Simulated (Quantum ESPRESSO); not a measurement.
# AlGa3N4 (ordered alloy, x = 0.75, cubic ordering, run in its primitive cell, cell built by hand): band edges, effective masses and transport, part 2 of 7

Wanted: the gap, valleys, effective masses and constant-relaxation-time transport of AlGa3N4 (ordered alloy, x = 0.75, cubic ordering, run in its primitive cell, cell built by hand).

Quantum ESPRESSO 7.5; DFT PBEsol, scalar-relativistic, plane waves, GBRV ultrasoft pseudopotentials.

So far, gap on the ground-state mesh (eV): step 2 (a first look on a coarse mesh) 2.25.

The structure was built from a prototype and need not be the compound's stable phase.

**3. Relaxing the structure**

Band edges move by tens of meV for each per cent of volume, so cell and ions are relaxed before anything is read from the bands.

Contents of relax.in:

```
&CONTROL
  calculation   = 'vc-relax'
  prefix        = 'x'
  outdir        = './tmp'
  pseudo_dir    = './pseudo'
  tprnfor       = .true.
  tstress       = .true.
  forc_conv_thr = 2.0d-05
  etot_conv_thr = 1.0d-07
  nstep         = 40
/
&SYSTEM
  ibrav       = 0
  nat         = 8
  ntyp        = 3
  ecutwfc     = 45.0
  ecutrho     = 270.0
  occupations = 'fixed'
  nbnd        = 42
/
&ELECTRONS
  conv_thr         = 1.0d-11
  mixing_beta      = 0.7
  electron_maxstep = 100
/
&IONS
/
&CELL
  press_conv_thr = 0.1
/
ATOMIC_SPECIES
 Ga     69.7230  Ga.upf
 Al     26.9815  Al.upf
 N      14.0070  N.upf
CELL_PARAMETERS angstrom
     4.470000000    0.000000000    0.000000000
     0.000000000    4.470000000    0.000000000
     0.000000000    0.000000000    4.470000000
ATOMIC_POSITIONS crystal
 Ga     0.000000000   0.000000000   0.500000000
 Ga     0.000000000   0.500000000   0.000000000
 Ga     0.500000000   0.000000000   0.000000000
 Al     0.500000000   0.500000000   0.500000000
 N      0.250000000   0.250000000   0.750000000
 N      0.250000000   0.750000000   0.250000000
 N      0.750000000   0.250000000   0.250000000
 N      0.750000000   0.750000000   0.750000000
K_POINTS automatic
 6 6 6 0 0 0
```

The run is started by

```bash
$ OMP_NUM_THREADS=1 mpirun -n 4 pw.x -nk 4 -in relax.in > relax.out
```

The program printed:

```text
[banner, memory and clock lines left out]
Program PWSCF v.7.5

     Message from routine setup:
     using ibrav=0 with symmetry is DISCOURAGED, use correct ibrav instead

     G-vector sticks info

     bravais-lattice index     =            0
     lattice parameter (alat)  =       8.4471  a.u.
     unit-cell volume          =     602.7250 (a.u.)^3
     number of atoms/cell      =            8
     number of atomic types    =            3
     number of electrons       =        80.00
     number of Kohn-Sham states=           42
     kinetic-energy cutoff     =      45.0000  Ry
     charge density cutoff     =     270.0000  Ry
     scf convergence threshold =      1.0E-11
     mixing beta               =       0.7000
     number of iterations used =            8  plain     mixing
     energy convergence thresh.=      1.0E-07
     force convergence thresh. =      2.0E-05
     press convergence thresh. =      1.0E-01
     Exchange-correlation= SLA  PW   PSX  PSC
                           (   1   4  10   8   0   0   0)
     nstep                     =           40

     celldm(1)=   8.447076  celldm(2)=   0.000000  celldm(3)=   0.000000
     celldm(4)=   0.000000  celldm(5)=   0.000000  celldm(6)=   0.000000

     crystal axes: (cart. coord. in units of alat)
               a(1) = (   1.000000   0.000000   0.000000 )
               a(2) = (   0.000000   1.000000   0.000000 )
               a(3) = (   0.000000   0.000000   1.000000 )

     reciprocal axes: (cart. coord. in units 2 pi/alat)
               b(1) = (  1.000000  0.000000  0.000000 )
               b(2) = (  0.000000  1.000000  0.000000 )
               b(3) = (  0.000000  0.000000  1.000000 )

     PseudoPot. # 1 for Ga read from file:
     ./pseudo/Ga.upf
     Pseudo is Ultrasoft + core correction, Zval = 19.0
     Using radial grid of  871 points,  6 beta functions with:
                l(1) =   0
                l(2) =   0
                l(3) =   1
                l(4) =   1
                l(5) =   2
                l(6) =   2
     Q(r) pseudized with  8 coefficients,  rinner =    1.250   1.250   1.250
                                                       1.250   1.250

     PseudoPot. # 2 for Al read from file:
     ./pseudo/Al.upf
     Pseudo is Ultrasoft + core correction, Zval =  3.0
     Using radial grid of  893 points,  3 beta functions with:
                l(1) =   0
                l(2) =   1
                l(3) =   2
     Q(r) pseudized with  8 coefficients,  rinner =    0.900   0.900   0.900
                                                       0.900   0.900

     PseudoPot. # 3 for N  read from file:
     ./pseudo/N.upf
     Pseudo is Ultrasoft + core correction, Zval =  5.0
     Using radial grid of  729 points,  4 beta functions with:
                l(1) =   0
                l(2) =   0
                l(3) =   1
                l(4) =   1
     Q(r) pseudized with  8 coefficients,  rinner =    0.900   0.900   0.900

     atomic species   valence    mass     pseudopotential
     Ga               19.00    69.72300     Ga( 1.00)
     Al                3.00    26.98150     Al( 1.00)
     N                 5.00    14.00700     N ( 1.00)

     24 Sym. Ops. (no inversion) found

   Cartesian axes

     site n.     atom                  positions (alat units)
         1        Ga     tau(   1) = (   0.0000000   0.0000000   0.5000000  )
         2        Ga     tau(   2) = (   0.0000000   0.5000000   0.0000000  )
         3        Ga     tau(   3) = (   0.5000000   0.0000000   0.0000000  )
         4        Al     tau(   4) = (   0.5000000   0.5000000   0.5000000  )
         5        N      tau(   5) = (   0.2500000   0.2500000   0.7500000  )
         6        N      tau(   6) = (   0.2500000   0.7500000   0.2500000  )
         7        N      tau(   7) = (   0.7500000   0.2500000   0.2500000  )
         8        N      tau(   8) = (   0.7500000   0.7500000   0.7500000  )

     number of k points=    20
                       cart. coord. in units 2pi/alat
        k(    1) = (   0.0000000   0.0000000   0.0000000), wk =   0.0092593
        k(    2) = (   0.0000000   0.0000000   0.1666667), wk =   0.0555556
        k(    3) = (   0.0000000   0.0000000   0.3333333), wk =   0.0555556
        k(    4) = (   0.0000000   0.0000000  -0.5000000), wk =   0.0277778
        k(    5) = (   0.0000000   0.1666667   0.1666667), wk =   0.1111111
        k(    6) = (   0.0000000   0.1666667   0.3333333), wk =   0.2222222
        k(    7) = (   0.0000000   0.1666667  -0.5000000), wk =   0.1111111
        k(    8) = (   0.0000000   0.3333333   0.3333333), wk =   0.1111111
        k(    9) = (   0.0000000   0.3333333  -0.5000000), wk =   0.1111111
        k(   10) = (   0.0000000  -0.5000000  -0.5000000), wk =   0.0277778
        k(   11) = (   0.1666667   0.1666667   0.1666667), wk =   0.0740741
        k(   12) = (   0.1666667   0.1666667   0.3333333), wk =   0.2222222
        k(   13) = (   0.1666667   0.1666667  -0.5000000), wk =   0.1111111
        k(   14) = (   0.1666667   0.3333333   0.3333333), wk =   0.2222222
        k(   15) = (   0.1666667   0.3333333  -0.5000000), wk =   0.2222222
        k(   16) = (   0.1666667  -0.5000000  -0.5000000), wk =   0.0555556
[...]
Dense  grid:    45025 G-vectors     FFT dimensions: (  45,  45,  45)

     Smooth grid:    24573 G-vectors     FFT dimensions: (  40,  40,  40)

     Initial potential from superposition of free atoms

     starting charge      76.9976, renormalised to      80.0000
     Starting wfcs are   56 randomized atomic wfcs

     per-process dynamical memory:    53.2 Mb

     Self-consistent Calculation

     iteration #  1     ecut=    45.00 Ry     beta= 0.70
     Davidson diagonalization with overlap
     ethr =  1.00E-02,  avg # of iterations =  2.3

     total energy              =   -1324.74916085 Ry
     estimated scf accuracy    <      13.05510279 Ry

     iteration #  2     ecut=    45.00 Ry     beta= 0.70
     Davidson diagonalization with overlap
     ethr =  1.00E-02,  avg # of iterations =  3.0

     total energy              =   -1330.61623438 Ry
     estimated scf accuracy    <      12.58807648 Ry

     iteration #  3     ecut=    45.00 Ry     beta= 0.70
     Davidson diagonalization with overlap
     ethr =  1.00E-02,  avg # of iterations =  2.0

     total energy              =   -1332.43777402 Ry
     estimated scf accuracy    <       0.46939790 Ry

     iteration #  4     ecut=    45.00 Ry     beta= 0.70
     Davidson diagonalization with overlap
     ethr =  5.87E-04,  avg # of iterations =  2.0

     total energy              =   -1332.44691519 Ry
[...]
24 Sym. Ops. (no inversion) found

   Cartesian axes

     site n.     atom                  positions (alat units)
         1        Ga     tau(   1) = (   0.0000000   0.0000000   0.4996191  )
         2        Ga     tau(   2) = (   0.0000000   0.4996191   0.0000000  )
         3        Ga     tau(   3) = (   0.4996191   0.0000000   0.0000000  )
         4        Al     tau(   4) = (   0.4996191   0.4996191   0.4996191  )
         5        N      tau(   5) = (   0.2548859   0.2548859   0.7443524  )
         6        N      tau(   6) = (   0.2548859   0.7443524   0.2548859  )
         7        N      tau(   7) = (   0.7443524   0.2548859   0.2548859  )
         8        N      tau(   8) = (   0.7443524   0.7443524   0.7443524  )

     number of k points=    20
                       cart. coord. in units 2pi/alat
[...]
k(   13) = (   0.1667937   0.1667937  -0.5003812), wk =   0.1111111
        k(   14) = (   0.1667937   0.3335874   0.3335874), wk =   0.2222222
        k(   15) = (   0.1667937   0.3335874  -0.5003812), wk =   0.2222222
        k(   16) = (   0.1667937  -0.5003812  -0.5003812), wk =   0.0555556
        k(   17) = (   0.3335874   0.3335874   0.3335874), wk =   0.0740741
        k(   18) = (   0.3335874   0.3335874  -0.5003812), wk =   0.1111111
        k(   19) = (   0.3335874  -0.5003812  -0.5003812), wk =   0.0555556
        k(   20) = (  -0.5003812  -0.5003812  -0.5003812), wk =   0.0092593

     Dense  grid:    45025 G-vectors     FFT dimensions: (  45,  45,  45)

     Smooth grid:    24405 G-vectors     FFT dimensions: (  40,  40,  40)

     Initial potential from superposition of free atoms

     starting charge      76.9976, renormalised to      80.0000
     Starting wfcs are   56 randomized atomic wfcs

     per-process dynamical memory:    73.5 Mb

     Self-consistent Calculation

[...]
c_bands:  1 eigenvalues not converged
[...]
total energy              =   -1332.47393716 Ry
[...]
iteration #  9     ecut=    45.00 Ry     beta= 0.70
     Davidson diagonalization with overlap
     ethr =  3.47E-09,  avg # of iterations =  5.7

     total energy              =   -1332.47393998 Ry
     estimated scf accuracy    <       0.00000046 Ry

     iteration # 10     ecut=    45.00 Ry     beta= 0.70
     Davidson diagonalization with overlap
     ethr =  5.75E-10,  avg # of iterations =  2.0

     total energy              =   -1332.47393996 Ry
     estimated scf accuracy    <       0.00000014 Ry

     iteration # 11     ecut=    45.00 Ry     beta= 0.70
     Davidson diagonalization with overlap
     ethr =  1.76E-10,  avg # of iterations =  2.2

     total energy              =   -1332.47394000 Ry
     estimated scf accuracy    <          4.9E-09 Ry

     iteration # 12     ecut=    45.00 Ry     beta= 0.70
     Davidson diagonalization with overlap
     ethr =  6.12E-12,  avg # of iterations =  2.1

     total energy              =   -1332.47394000 Ry
     estimated scf accuracy    <          1.7E-09 Ry

     iteration # 13     ecut=    45.00 Ry     beta= 0.70
     Davidson diagonalization with overlap
     ethr =  2.10E-12,  avg # of iterations =  2.0

     total energy              =   -1332.47394000 Ry
     estimated scf accuracy    <          3.2E-10 Ry

     iteration # 14     ecut=    45.00 Ry     beta= 0.70
     Davidson diagonalization with overlap
     ethr =  3.97E-13,  avg # of iterations =  2.5

     total energy              =   -1332.47394000 Ry
     estimated scf accuracy    <          3.7E-12 Ry

     iteration # 15     ecut=    45.00 Ry     beta= 0.70
     Davidson diagonalization with overlap
     ethr =  1.00E-13,  avg # of iterations =  2.4

     total energy              =   -1332.47394000 Ry
     estimated scf accuracy    <          3.0E-12 Ry

     iteration # 16     ecut=    45.00 Ry     beta= 0.70
     Davidson diagonalization with overlap
     ethr =  1.00E-13,  avg # of iterations =  1.0

     End of self-consistent calculation

[...]
k = 0.0000 0.0000 0.3336 (  3062 PWs)   bands (ev):

[...]
k = 0.0000 0.0000-0.5004 (  3026 PWs)   bands (ev):

[...]
k = 0.0000 0.1668 0.1668 (  3057 PWs)   bands (ev):

[...]
k = 0.0000 0.1668 0.3336 (  3065 PWs)   bands (ev):

[...]
k = 0.0000 0.1668-0.5004 (  3044 PWs)   bands (ev):

[...]
k = 0.0000 0.3336 0.3336 (  3045 PWs)   bands (ev):

[...]
k = 0.0000 0.3336-0.5004 (  3062 PWs)   bands (ev):

[...]
k = 0.0000-0.5004-0.5004 (  3048 PWs)   bands (ev):

[...]
k = 0.1668 0.1668 0.1668 (  3050 PWs)   bands (ev):

[...]
k = 0.1668 0.1668 0.3336 (  3075 PWs)   bands (ev):

[...]
k = 0.1668 0.1668-0.5004 (  3066 PWs)   bands (ev):

[...]
15.1662  15.2420

          k = 0.1668 0.3336 0.3336 (  3065 PWs)   bands (ev):

[...]
14.9048  15.6936

          k = 0.1668 0.3336-0.5004 (  3076 PWs)   bands (ev):

[...]
15.5359  15.7222

          k = 0.1668-0.5004-0.5004 (  3092 PWs)   bands (ev):

[...]
16.0560  16.1185

          k = 0.3336 0.3336 0.3336 (  3085 PWs)   bands (ev):

[...]
14.7893  15.7612

          k = 0.3336 0.3336-0.5004 (  3080 PWs)   bands (ev):

[...]
15.1187  15.3399

          k = 0.3336-0.5004-0.5004 (  3060 PWs)   bands (ev):

[...]
-3.2222  -3.2147  -3.0958  -3.0958  -3.0930  -3.0071  -3.0071  -3.0066
    -2.1796  -2.1606  -2.1606  -1.7442   3.1662   3.1662   3.2013   3.7713
     8.4009   8.4974   8.4974   8.5882   8.9428   8.9428   8.9854   9.1746
    15.1956  15.1969

          k =-0.5004-0.5004-0.5004 (  3112 PWs)   bands (ev):

   -82.4700 -82.4689 -82.4689 -82.4580 -82.4580 -82.4580 -82.4573 -82.4573
   -82.4573  -4.9189  -4.7188  -4.7188  -4.7188  -3.2874  -3.2874  -3.2874
    -3.2163  -3.2163  -3.0925  -3.0925  -3.0925  -2.9931  -2.9931  -2.9931
    -2.1141  -2.1141  -2.1141  -1.6502   2.8606   2.8606   2.8606   3.4690
     8.8215   8.8215   8.8215   9.0692   9.0692   9.1349   9.1349   9.1349
    14.7528  14.7528

     highest occupied, lowest unoccupied level (ev):     9.8273   12.1338

!    total energy              =   -1332.47394000 Ry
     estimated scf accuracy    <          9.0E-14 Ry

     The total energy is the sum of the following terms:
     one-electron contribution =   -1099.58270243 Ry
     hartree contribution      =     591.50885160 Ry
     xc contribution           =    -170.20782346 Ry
     ewald contribution        =    -654.19226571 Ry

     convergence has been achieved in  16 iterations

     Forces acting on atoms (cartesian axes, Ry/au):

     atom    1 type  1   force =     0.00000000    0.00000000    0.00000000
     atom    2 type  1   force =     0.00000000    0.00000000    0.00000000
     atom    3 type  1   force =     0.00000000    0.00000000    0.00000000
     atom    4 type  2   force =     0.00000000    0.00000000    0.00000000
     atom    5 type  3   force =     0.00001416    0.00001416   -0.00001416
     atom    6 type  3   force =     0.00001416   -0.00001416    0.00001416
     atom    7 type  3   force =    -0.00001416    0.00001416    0.00001416
     atom    8 type  3   force =    -0.00001416   -0.00001416   -0.00001416

     Total force =     0.000049     Total SCF correction =     0.000000

     Computing stress (Cartesian axis) and pressure

          total   stress  (Ry/bohr**3)                   (kbar)     P=       -0.04
  -0.00000024   0.00000000   0.00000000           -0.04        0.00        0.00
   0.00000000  -0.00000024   0.00000000            0.00       -0.04        0.00
   0.00000000   0.00000000  -0.00000024            0.00        0.00       -0.04

     XML data file, charge density, pseudopotentials, collected wavefunctions
```

Elapsed: 76 s, on 4 MPI ranks of Arm Neoverse V2, shared host; peak memory 0.12 GiB.

The steps of the relaxation:

```
step  energy less that of the first step (eV)  largest force (eV/Å)  volume (Å³)
   1                                   0.0000                0.9215        89.31
   2                                  -0.0538                0.4911        89.23
   3                                  -0.0740                0.0322        89.05
   4                                  -0.0741                0.0013        89.11
   5                                  -0.0741                0.0006        89.11
   6                                  -0.0732                0.0006        89.11
```

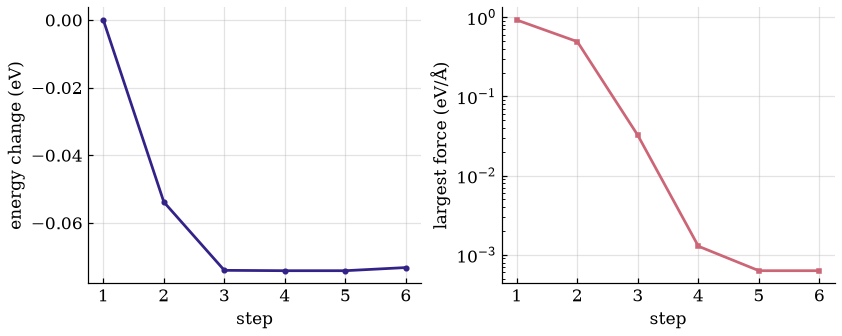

Energy and largest force along the relaxation.

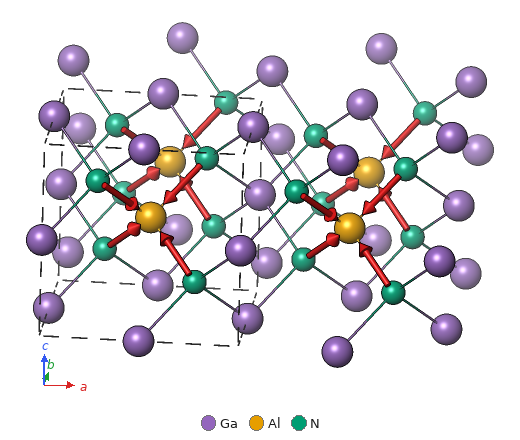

Displacements in the relaxation, exaggerated, measured against the changing cell; the longest in the cell stands for 0.04 Å. 2×2×1 cells are drawn. Some periodic images of atoms are drawn too.

```csv
"conventional cell, symmetrised",before,after,change
a (Å),4.470,4.467,-0.1 %
b (Å),4.470,4.467,-0.1 %
c (Å),4.470,4.467,-0.1 %
volume (Å³/atom),11.16,11.14,-0.2 %
```

The atoms that moved most (Å, as changes of fractional coordinates times the final cell):

```csv
atom,dx,dy,dz,length
N8,-0.023,-0.023,-0.023,0.039
N7,-0.023,0.023,0.023,0.039
N6,0.023,-0.023,0.023,0.039
N5,0.023,0.023,-0.023,0.039
```

This step gave:

- free energy: -18129.2315 eV
- energy per atom: -2266.1539 eV
- volume per atom: 11.14 Å³
- pressure: -0.004 GPa
- gap on the ground-state mesh: 2.307 eV

The relaxation ends with a largest force of 6.3e-4 eV/Å.

[end of part 2 of 7]

[Launcher and loader lines and one remark on files are left out of these logs.]

[Logs are printed without paths, hosts, clocks, repeated set-up lines and the standing remarks that a program may print on its own settings, such as how far it seeks lower states.]

[Hosts, paths, dates, database ids (printed as entryN), source tags and the programs' standing remarks are cut or masked in the printed files.]
